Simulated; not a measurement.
## C₈N: geometry relaxation (part 1 of 3)

- system: C₈N (slab, 9 atoms in the cell)
- method: DFT PBE+D3(BJ), scalar-relativistic, plane waves, PAW, PAW set soft_1, spin-polarised

The input holds or restrains some coordinates. Forces given for the steps count only the free coordinates. Figures and captions count atoms from 1; the log counts them from 0 in places.

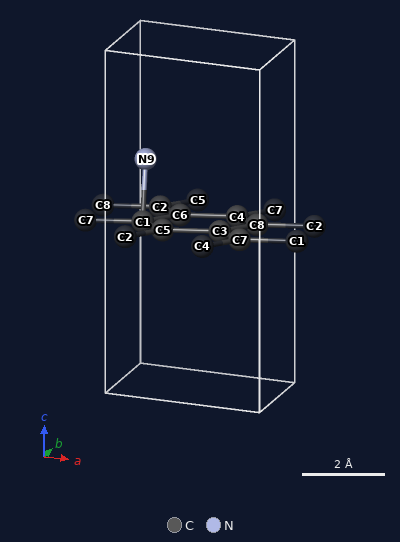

The structure as given in the input (ball-and-stick view of the cell of the calculation, with the vacuum cut short, seen slightly off an axis; neighbours outside the cell are drawn fainter; atoms are numbered from 1 in the order of the input). An atom can appear more than once, as a periodic image. Near neighbours in the periodic cell (some may lie outside the picture): C has 3 C at 1.42 Å and 1 N at 1.55 Å; C has 3 C at 1.42 Å; N has 1 C at 1.55 Å.

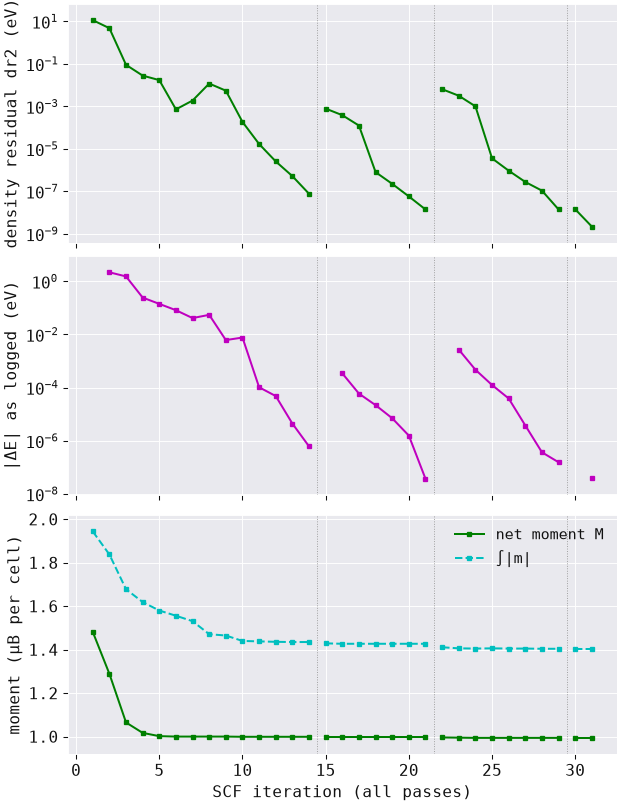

Convergence of the self-consistent field: density residual dr2, size of the energy change and magnetic moment against the SCF iteration. The dotted lines part the SCF passes of the relaxation: geometry steps, rejected trials and re-solves on a re-selected basis. The passes take 14, 7, 8 and 2 iterations. The net moment goes from 1.5 to 1.0 μB per cell.

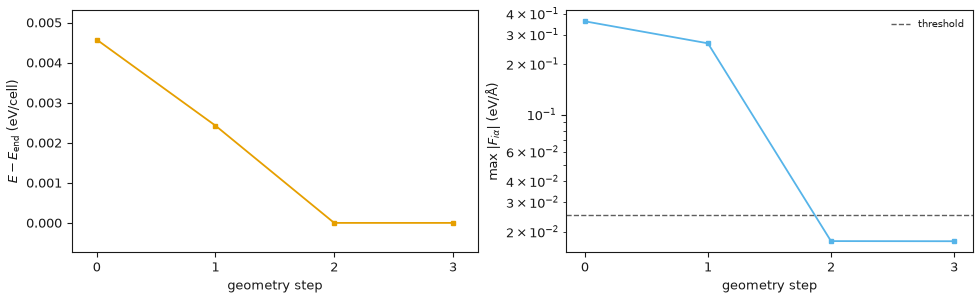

Progress of the restrained relaxation, step by step (the first geometry is step 0 here and step 1 in the log).

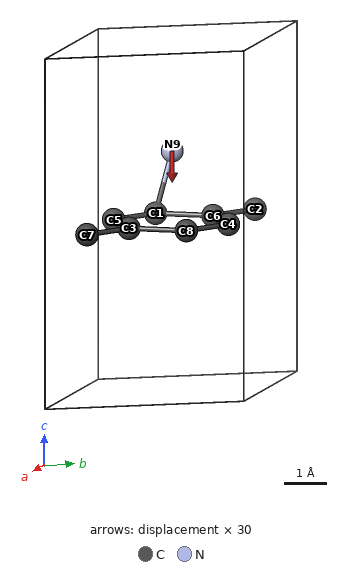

The starting structure with the displacements as red arrows, magnified 30 times (ball-and-stick view of the cell of the calculation, with the vacuum cut short, seen slightly off an axis). After 3 geometry steps the energy has fallen by 4.6 meV per cell of the calculation. The largest force component goes from 0.36 to 0.018 eV/Å. N9 moves most: 0.026 Å. C stays in place. The lattice vectors keep their values. Distances before and after: C1–N9 1.547 → 1.522 Å. (Atoms are counted from 1 in the order of the input.)

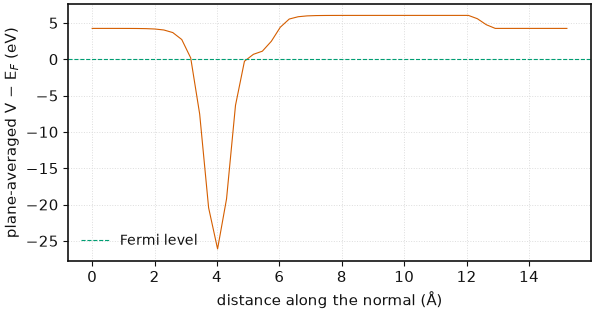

Plane average of the electrostatic potential energy of an electron across the cell, from the Fermi level. The vacuum level lies 6.03 eV above the Fermi level on the upper side and 4.24 eV on the lower.

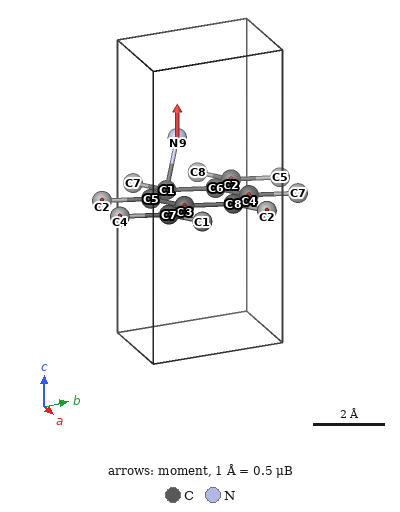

Magnetic moments of the sites as red arrows (ball-and-stick view of the cell of the calculation, with the vacuum cut short, seen slightly off an axis; neighbours outside the cell are drawn fainter; atoms are numbered from 1 in the order of the input); small moments hardly show. The run is collinear, so the axis drawn is arbitrary. Site moments: N9 (0.49 μB). They are counted near the atoms and needn't add up to the moment of the cell.

The input that produced these results follows, with the program's output.

### The input
```yaml
crystal:
  lattice:
    - [4.9314011428, 1.0e-10, 0.0]
    - [-2.4657005715, 4.2707186659, 0.0]
    - [0.0, 0.0, 15.5]
  atoms:
    - { symbol: C, position: [0.1666666667, 0.3333333333, 0.2580645161] }
    - { symbol: C, position: [0.1666666667, 0.8333333333, 0.2580645161] }
    - { symbol: C, position: [0.6666666667, 0.3333333333, 0.2580645161] }
    - { symbol: C, position: [0.6666666667, 0.8333333333, 0.2580645161] }
    - { symbol: C, position: [0.3333333333, 0.1666666667, 0.2580645161] }
    - { symbol: C, position: [0.3333333333, 0.6666666667, 0.2580645161] }
    - { symbol: C, position: [0.8333333333, 0.1666666667, 0.2580645161] }
    - { symbol: C, position: [0.8333333333, 0.6666666667, 0.2580645161] }
    - { symbol: "N", position: [0.1666666667, 0.4166666667, 0.3542764964], spin: 3.0 }
basis:
  ecutwfc: 420
kpoints:
  mp_grid: { grid: [6, 6, 1] }
hamiltonian:
  xc: pbe
  pseudopotentials: { kind: paw, paw: { folder: soft_1 } }
  dispersion: d3bj
scf:
  occupations: { method: gaussian, width: 0.1 }
output:
  forces: true
  eigenvalues: true
  populations: true
magnetization:
  spin_polarized: true
relax:
  adjacent_minimum: "off"
  f_tol: 0.025
  max_steps: 16
  constraints: [{ sites: [0, 1, 2, 3, 4, 5, 6, 7] }, { sites: [8], fix: xy }]
efield:
  axis: 3
  dipole_correction: true
  ramp_width: 0.04
```

Launch command:
```bash
dft run input.yaml --threads 1 --pin off --max-ram 3072MiB --backend cpu --events-out ev --progress --plain --runs-dir out
```

### What the program printed
```
Engine: dft, aarch64-unknown-linux-gnu
Pseudopotentials: kind: paw
Pseudopotential: C, paw, valence charge 4, recommended cutoff 420 eV (normal), [file]
Pseudopotential: N, paw, valence charge 5, recommended cutoff 420 eV (normal), [file]
Functional definition: PBE
  parameter kappa = 0.804
  parameter beta = 0.06672455060314922
  exchange = pbe_x(kappa = kappa, mu = beta*pi^2/3)
  correlation = pbe_c(beta = beta)
Crystal: 9 atoms, lattice volume = 326.440 Å³
Basis set: ecut = 420 eV, 6429 PW (Γ), exchange–correlation on 72×72×216 points (8 copies of the dense FFT grid, shifted against one another)
Bands: 29, of which v1, the nominal top of the filled ones, is band 19 counted from 1 (18 counted from 0)
Symmetry: 1 space group operations
k-points: 20 of 36 (time reversal used)
Non-local potential: C, projectors of the file, l = 0: 2, l = 1: 2, l = 2: 1
Non-local potential: N, projectors of the file, l = 0: 2, l = 1: 2, l = 2: 1
PAW form: soft (Blöchl's): semilocal exchange-correlation on the pseudo side does not see the compensation charge
PAW one-centre angular grid: C, 110 points (default); XC on 64 Gauss nodes
PAW one-centre angular grid: N, 110 points (default); XC on 64 Gauss nodes
Initial density: superposition of atomic densities (neutral atoms: chi_scale 0, normalization atom)
Starting moments: Σ|m| = 3 μB on 1 of 9 sites
Initial wavefunctions: pseudopotential atomic-orbital guess
Functional: x = pbe(κ = 0.804, μ = 0.2195149727645171), c = pbe(β = 0.06672455060314922)
SCF iter   1: F=—  HF=-2389.934365 eV  |F-HF|=—  |Δ(HF+E_count)|=         —  Δρ=3.67e-2 (↑3.67e-2 ↓3.50e-2)  dr2=1.14e1  dr2_m=1.10e0  M=1.482 μB ∫|m|=1.944 μB  β_m=0.30  ethr=3.10e-3  p=0.000 e·Å  D=5.84e-7 V/Å  ΔV_dip=-0.00 eV  dr2_dipole=1.09e-2  V_vac-E_F(+/−)=7.75/7.75 eV  ⟨swp⟩=8.8  Hψ=7126  notcnv=0  defer=39
efield: sawtooth ramp at fractional position 0.7862 (placed from the atoms, in the widest stretch of the axis that holds none; the zero of the levels goes with the place), width 0.0400; the density the first Hamiltonian is built on has a dipole p = 0.000 e·Å; the dipole correction subtracts the counter field D = 5.84e-7 V/Å, which shifts the + side's vacuum level by -0.00 eV against the − side's; the planar-averaged density in the ramp window peaks in size at 1.3e-6 e/Å³
preconditioner: auto → LDOS  [metal: Δε(μ)=0.028 eV  Ē_g=15.819 eV  σ=0.100 eV  W_gap=0.16  n_scr=38 (ndim 8)  ℏωp=12.5 eV  f_vac=0.691  D(μ)=1.87/eV (n_scr^D=4)]
spin=Collinear: LDOS preconditioning applied to the charge; magnetization (m = ρ↑ − ρ↓) channel mixes plain (no charge-response kernel on spin).
SCF iter   2: F=—  HF=-2387.777483 eV  |F-HF|=—  |Δ(HF+E_count)|=    2.16e0  Δρ=2.57e-2 (↑2.57e-2 ↓2.49e-2)  dr2=4.77e0  dr2_m=7.46e-1  M=1.289 μB ∫|m|=1.838 μB  β_m=0.30  ethr=3.10e-3  p=-0.061 e·Å  D=-3.37e-2 V/Å  ΔV_dip=0.52 eV  dr2_dipole=2.41e-3  V_vac-E_F(+/−)=7.01/6.49 eV  ⟨swp⟩=2.1  Hψ=2345  notcnv=0  defer=221  κ⁻¹=1.0e0(r=1)
SCF iter   3: F=—  HF=-2386.264302 eV  |F-HF|=—  |Δ(HF+E_count)|=    1.51e0  Δρ=1.43e-2 (↑1.41e-2 ↓1.43e-2)  dr2=8.98e-2  dr2_m=5.61e-1  M=1.065 μB ∫|m|=1.678 μB  β_m=0.30  ethr=3.10e-3  p=-0.175 e·Å  D=-9.70e-2 V/Å  ΔV_dip=1.50 eV  dr2_dipole=1.77e-5  V_vac-E_F(+/−)=5.71/4.21 eV  ⟨swp⟩=5.3  Hψ=3278  notcnv=0  defer=183  κ⁻¹=4.1e-3(r=2)
SCF iter   4: F=—  HF=-2386.506518 eV  |F-HF|=—  |Δ(HF+E_count)|=   2.42e-1  Δρ=1.14e-2 (↑1.07e-2 ↓1.14e-2)  dr2=2.79e-2  dr2_m=3.53e-1  M=1.017 μB ∫|m|=1.619 μB  β_m=0.30  ethr=2.43e-4  p=-0.181 e·Å  D=-1.00e-1 V/Å  ΔV_dip=1.55 eV  dr2_dipole=9.44e-4  V_vac-E_F(+/−)=5.67/4.11 eV  ⟨swp⟩=2.9  Hψ=2237  notcnv=0  defer=161  κ⁻¹=1.8e-3(r=3)
SCF iter   5: F=—  HF=-2386.646294 eV  |F-HF|=—  |Δ(HF+E_count)|=   1.40e-1  Δρ=8.94e-3 (↑8.21e-3 ↓8.94e-3)  dr2=1.71e-2  dr2_m=2.16e-1  M=1.002 μB ∫|m|=1.580 μB  β_m=0.30  ethr=7.54e-5  p=-0.183 e·Å  D=-1.02e-1 V/Å  ΔV_dip=1.57 eV  dr2_dipole=1.21e-3  V_vac-E_F(+/−)=5.73/4.16 eV  ⟨swp⟩=2.4  Hψ=1830  notcnv=0  defer=161  κ⁻¹=1.1e-4(r=4)
SCF iter   6: F=—  HF=-2386.727327 eV  |F-HF|=—  |Δ(HF+E_count)|=   8.10e-2  Δρ=6.62e-3 (↑6.60e-3 ↓6.62e-3)  dr2=7.18e-4  dr2_m=1.31e-1  M=1.000 μB ∫|m|=1.556 μB  β_m=0.30  ethr=4.61e-5  p=-0.199 e·Å  D=-1.10e-1 V/Å  ΔV_dip=1.71 eV  dr2_dipole=4.07e-6  V_vac-E_F(+/−)=5.78/4.07 eV  ⟨swp⟩=3.1  Hψ=2029  notcnv=0  defer=168  κ⁻¹=3.1e-5(r=5)
SCF iter   7: F=—  HF=-2386.768244 eV  |F-HF|=—  |Δ(HF+E_count)|=   4.09e-2  Δρ=5.38e-3 (↑5.08e-3 ↓5.38e-3)  dr2=1.87e-3  dr2_m=8.16e-2  M=1.000 μB ∫|m|=1.531 μB  β_m=1.20  ethr=1.94e-6  p=-0.197 e·Å  D=-1.09e-1 V/Å  ΔV_dip=1.69 eV  dr2_dipole=1.53e-4  V_vac-E_F(+/−)=5.83/4.14 eV  ⟨swp⟩=2.9  Hψ=2094  notcnv=0  defer=168
Mixer restart at iter 7: flushing history
spin-set hold released at iteration 7 (site moments contracting): the magnetisation degrees of freedom join the quasi-Newton model from the next iteration; the mixer history was flushed
SCF iter   8: F=—  HF=-2386.822434 eV  |F-HF|=—  |Δ(HF+E_count)|=   5.42e-2  Δρ=1.51e-3 (↑7.08e-4 ↓1.51e-3)  dr2=1.18e-2  dr2_m=2.80e-3  M=1.000 μB ∫|m|=1.471 μB  β_m=0.33  ethr=1.94e-6  p=-0.198 e·Å  D=-1.10e-1 V/Å  ΔV_dip=1.70 eV  dr2_dipole=1.01e-3  V_vac-E_F(+/−)=5.95/4.24 eV  ⟨swp⟩=3.1  Hψ=2627  notcnv=0  defer=168
density mixer auto → msr1: a metal under ldos (density of states about μ 0.52 of a free-electron gas's, 38 screened modes)
SCF iter   9: F=—  HF=-2386.828528 eV  |F-HF|=—  |Δ(HF+E_count)|=   6.09e-3  Δρ=1.17e-3 (↑6.54e-4 ↓1.17e-3)  dr2=5.45e-3  dr2_m=2.02e-3  M=1.000 μB ∫|m|=1.465 μB  β_m=0.67  ethr=1.94e-6  p=-0.202 e·Å  D=-1.12e-1 V/Å  ΔV_dip=1.74 eV  dr2_dipole=4.04e-4  V_vac-E_F(+/−)=5.96/4.23 eV  ⟨swp⟩=2.0  Hψ=1941  notcnv=0  defer=168
SCF iter  10: F=—  HF=-2386.836097 eV  |F-HF|=—  |Δ(HF+E_count)|=   7.57e-3  Δρ=1.94e-4 (↑1.45e-4 ↓1.94e-4)  dr2=1.84e-4  dr2_m=6.43e-5  M=0.999 μB ∫|m|=1.440 μB  β_m=0.68  ethr=1.94e-6  p=-0.208 e·Å  D=-1.15e-1 V/Å  ΔV_dip=1.78 eV  dr2_dipole=1.73e-5  V_vac-E_F(+/−)=6.01/4.23 eV  ⟨swp⟩=3.3  Hψ=2159  notcnv=0  defer=172
SCF iter  11: F=—  HF=-2386.836199 eV  |F-HF|=—  |Δ(HF+E_count)|=   1.02e-4  Δρ=9.33e-5 (↑9.33e-5 ↓6.12e-5)  dr2=1.68e-5  dr2_m=1.55e-5  M=0.999 μB ∫|m|=1.438 μB  β_m=0.76  ethr=4.97e-7  p=-0.209 e·Å  D=-1.16e-1 V/Å  ΔV_dip=1.80 eV  dr2_dipole=7.49e-7  V_vac-E_F(+/−)=6.02/4.22 eV  ⟨swp⟩=2.0  Hψ=1733  notcnv=0  defer=176
SCF iter  12: F=—  HF=-2386.836246 eV  |F-HF|=—  |Δ(HF+E_count)|=   4.77e-5  Δρ=3.34e-5 (↑2.61e-5 ↓3.34e-5)  dr2=2.54e-6  dr2_m=2.25e-6  M=0.999 μB ∫|m|=1.436 μB  β_m=0.80  ethr=4.22e-8  p=-0.209 e·Å  D=-1.16e-1 V/Å  ΔV_dip=1.80 eV  dr2_dipole=1.11e-8  V_vac-E_F(+/−)=6.02/4.22 eV  ⟨swp⟩=19.9  Hψ=8764  notcnv=0
SCF iter  13: F=—  HF=-2386.836251 eV  |F-HF|=—  |Δ(HF+E_count)|=   4.39e-6  Δρ=1.28e-5 (↑1.23e-5 ↓1.28e-5)  dr2=5.16e-7  dr2_m=3.94e-7  M=0.999 μB ∫|m|=1.435 μB  β_m=0.84  ethr=6.85e-9  p=-0.209 e·Å  D=-1.16e-1 V/Å  ΔV_dip=1.80 eV  dr2_dipole=1.46e-8  V_vac-E_F(+/−)=6.02/4.22 eV  ⟨swp⟩=10.3  Hψ=5600  notcnv=0
SCF iter  14: F=-2386.836251 eV  HF=-2386.836251 eV  |F-HF|=1.20e-7  |Δ(HF+E_count)|=   6.10e-7  Δρ=5.70e-6 (↑5.70e-6 ↓5.64e-6)  dr2=7.62e-8  dr2_m=8.53e-8  M=0.999 μB ∫|m|=1.435 μB  ethr=1.40e-9  p=-0.209 e·Å  D=-1.16e-1 V/Å  ΔV_dip=1.80 eV  dr2_dipole=4.59e-9  V_vac-E_F(+/−)=6.02/4.22 eV  ⟨swp⟩=7.4  Hψ=4610  notcnv=0
SCF 1 converged in 14 iterations: F = -2386.836251 eV  dr2 = 7.62e-8
  greatest PAW one-centre occupation: 0.854 electrons in one spin orbital (limit 2), on the N atom at site 8 (counted from 0), in its partial waves of l = 0
relax step   1: F+E_penalty+E_count = -2386.83625140 eV  Δ(F+E_penalty+E_count) = +0.000e0 eV  max|allowed force component| = 3.600e-1 eV/Å  Δτ_max = 0.0000 Å  (14 SCF iters, dr2 threshold 1.56e-5 eV, accepted)
Initial density: handed on by an earlier stage of this run
Starting moments: Σ|m| = 3 μB on 1 of 9 sites; this step starts from the density that it was given
Initial wavefunctions: those handed on with the density
iter 1 solved again at ethr=2.14e-6 eV; its pass at ethr=3.10e-3 eV (dr2=7.90e-4 eV) is discarded
```

Cost: a run of the PBE+D3(BJ) relaxation behind this (9 atoms in its input) took 2.2 min of wall time on one thread of Arm Neoverse V2, with a peak memory of 0.65 GiB. The host was shared, and the program was a development build.
